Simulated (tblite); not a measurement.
**SiPNH6O (SMILES N[SiH](O)P) at GFN1-xTB**

What is the energy change on altering one bond length of SiPNH6O at GFN1-xTB? The job is set up through an ASE script.

Program for the calculation: tblite 0.8.0.

29 further runs of the same task are left out: 29 set aside as unsound or not needed.

## (1) The molecule

The species is SiPNH6O (10 atoms), meant as a singlet with charge 0. SMILES: `N[SiH](O)P`. Geometry: relaxed at GFN2-xTB. This is one conformer, not always the lowest.

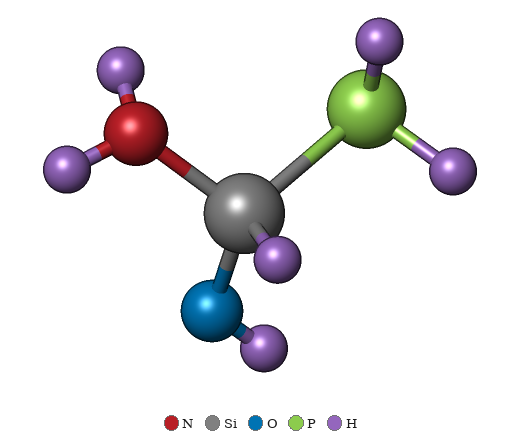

Viewed from a chosen angle; nitrogen red, silicon grey, oxygen blue, phosphorus green, hydrogen purple.

## (2) Energy and gradient at GFN1-xTB

The input, xtb_job.py:

```python
"""GFN1-xTB energy and gradient with ASE"""
import json
import numpy as np
from ase import Atoms
from ase.units import Bohr
from tblite.ase import TBLite
from ase.units import Debye

mol = Atoms(["N", "Si", "O", "P", "H", "H", "H", "H", "H", "H"], positions=Bohr * np.array([
    [0.804362, 3.031234, 0.368799],
    [0.116955, -0.106014, 0.832651],
    [-2.517625, -0.450832, 2.406188],
    [-0.333612, -1.840140, -3.014038],
    [0.148306, 3.906404, -1.189866],
    [0.685460, 4.198442, 1.866142],
    [2.182879, -1.134818, 2.356753],
    [-3.463830, -1.982568, 2.369717],
    [0.261746, -4.263468, -2.233562],
    [2.115341, -1.358222, -3.762785],
]))
start = mol.get_positions()

mol.calc = TBLite(
    method="GFN1-xTB",
    multiplicity=1,
    accuracy=0.1,
    spin_polarization=1.0,
)
print(f"Potential energy: {mol.get_potential_energy():.6f} eV")
print(f"Dipole: {np.linalg.norm(mol.get_dipole_moment()) / Debye:.4f} D")
for a, q in zip(mol, mol.get_charges()):
    print(f"{a.symbol}{a.index + 1} {q:+.4f}")
print("Forces (eV/angstrom):")
for a, F in zip(mol, mol.get_forces()):
    print(f"{a.symbol:<2} {F[0]:11.6f} {F[1]:11.6f} {F[2]:11.6f}")
json.dump(dict(energy=mol.get_potential_energy(), forces=mol.get_forces().tolist(), dipole=mol.get_dipole_moment().tolist(), charges=mol.get_charges().tolist(),
               symbols=mol.get_chemical_symbols(), start=start.tolist(), final=mol.positions.tolist()), open("results.json", "w"))
```

Started as:

```console
$ python xtb_job.py
```

Log:

```text
------------------------------------------------------------
  cycle        total energy    energy error   density error
------------------------------------------------------------
      1     -15.63604484898  -1.5760728E+01   3.8439071E-01
      2     -15.74312306700  -1.0707822E-01   1.9303348E-01
      3     -15.74790640517  -4.7833382E-03   5.1578203E-02
      4     -15.74809282007  -1.8641490E-04   1.2513608E-02
      5     -15.74820489446  -1.1207439E-04   6.0214928E-03
      6     -15.74846048023  -2.5558577E-04   8.9194399E-04
      7     -15.74846191066  -1.4304352E-06   1.4056511E-04
      8     -15.74846197079  -6.0121931E-08   2.3347029E-05
      9     -15.74846197003   7.5306517E-10   1.8742087E-05
     10     -15.74846197200  -1.9633415E-09   5.2933433E-06
     11     -15.74846197208  -7.9777962E-11   5.6708588E-07
------------------------------------------------------------

 total:                                   0.025 sec
Potential energy: -428.537478 eV
Dipole: 1.0950 D
N1 -0.5008
Si2 +0.3786
O3 -0.5190
P4 -0.0944
H5 +0.2023
H6 +0.2096
H7 -0.0743
H8 +0.3560
H9 +0.0182
H10 +0.0238
Forces (eV/angstrom):
N    -0.444028   -0.078023    0.093804
Si    0.466182   -0.270830   -0.458892
O     0.020834   -0.591840   -0.123439
P    -0.247117    0.291149    0.263412
H     0.237717    0.263008    0.012823
H     0.204505    0.309094   -0.051986
H    -0.194404    0.174928    0.058659
H    -0.367011    0.176494    0.385230
H     0.016006   -0.301838    0.014308
H     0.307315    0.027858   -0.193919
```

It took 0.46 s on 1 thread of Intel Xeon at 2.50GHz (Skylake/Cascade Lake), shared host.

## (3) The distorted shape, same level

The input, calc.py:

```python
import json
import numpy as np
from ase import Atoms
from tblite.ase import TBLite
from ase.units import Debye

molecule = Atoms(
    symbols=["N", "Si", "O", "P", "H", "H", "H", "H", "H", "H"],
    positions=[
        [0.435087, 1.511424, 0.076322],
        [0.071327, -0.148736, 0.321782],
        [-1.322833, -0.331206, 1.154462],
        [-0.167103, -1.066396, -1.713798],
        [0.087917, 1.974544, -0.748488],
        [0.362730, 2.221720, 0.987520],
        [1.164567, -0.693156, 1.128302],
        [-1.823543, -1.141766, 1.135162],
        [0.147947, -2.348766, -1.300788],
        [1.128827, -0.811376, -2.110018],
    ],
)
start = molecule.get_positions()

molecule.calc = TBLite(method="GFN1-xTB", accuracy=0.1, spin_polarization=1.0)
print(f"Energy: {molecule.get_potential_energy():.6f} eV")
print(f"Dipole: {np.linalg.norm(molecule.get_dipole_moment()) / Debye:.4f} D")
print("Charges:", np.round(molecule.get_charges(), 4))
print("Forces (eV/angstrom):")
for a, F in zip(molecule, molecule.get_forces()):
    print(f"{a.symbol:<2} {F[0]:11.6f} {F[1]:11.6f} {F[2]:11.6f}")
json.dump(dict(energy=molecule.get_potential_energy(), forces=molecule.get_forces().tolist(), dipole=molecule.get_dipole_moment().tolist(), charges=molecule.get_charges().tolist(),
               symbols=molecule.get_chemical_symbols(), start=start.tolist(), final=molecule.positions.tolist()), open("results.json", "w"))
```

Started as:

```console
$ python calc.py
```

Log:

```text
------------------------------------------------------------
  cycle        total energy    energy error   density error
------------------------------------------------------------
      1     -15.61985450248  -1.5730424E+01   3.8330203E-01
      2     -15.73119538352  -1.1134088E-01   1.8961352E-01
      3     -15.73593597288  -4.7405894E-03   5.2837585E-02
      4     -15.73618525789  -2.4928502E-04   1.1204039E-02
      5     -15.73624292357  -5.7665672E-05   4.8756422E-03
      6     -15.73640859694  -1.6567337E-04   9.2324201E-04
      7     -15.73641017390  -1.5769673E-06   1.3462477E-04
      8     -15.73641019680  -2.2891298E-08   3.3342868E-05
      9     -15.73641019594   8.6111562E-10   2.5456372E-05
     10     -15.73641019975  -3.8154067E-09   6.1307968E-06
     11     -15.73641019984  -8.9784180E-11   7.2104231E-07
------------------------------------------------------------

 total:                                   0.024 sec
Energy: -428.209533 eV
Dipole: 1.1095 D
Charges: [-0.4764  0.3767 -0.5191 -0.0941  0.2028  0.1875 -0.0748  0.3556  0.0182
  0.0236]
Forces (eV/angstrom):
N    -0.530915    2.099508    2.980004
Si    0.461547   -0.194591   -0.358821
O     0.017570   -0.594154   -0.125089
P    -0.245814    0.303402    0.251908
H     0.206671    0.409441    0.126164
H     0.324155   -2.105454   -3.138680
H    -0.194487    0.174443    0.054424
H    -0.364278    0.178314    0.384444
H     0.018993   -0.297243    0.022413
H     0.306557    0.026336   -0.196766
```

It took 0.45 s on 1 thread of Intel Xeon at 2.50GHz (Skylake/Cascade Lake), shared host.

## (4) Outcome

At GFN1-xTB:

```
                                                         quantity         value
                                        first shape: total energy  -15.74846 Eh
                                       first shape: dipole moment        1.10 D
                            first shape: largest force on an atom    0.708 eV/Å
                                    distorted shape: total energy  -15.73641 Eh
                                   distorted shape: dipole moment        1.11 D
                        distorted shape: largest force on an atom    3.793 eV/Å
energy change with the N1–H6 bond stretched from 1.007 to 1.158 Å      0.328 eV
```

With the N1–H6 bond stretched from 1.007 to 1.158 Å the energy rises by 0.33 eV (7.6 kcal/mol). The first shape isn't relaxed at this level, so the change isn't measured from a minimum. The largest force (first shape) is 0.71 eV/Å: the shape isn't a stationary point for this species at this level. Mulliken charges (first shape) run from -0.52 on O3 to +0.38 on Si2. Mulliken charges (distorted shape) run from -0.52 on O3 to +0.38 on Si2.
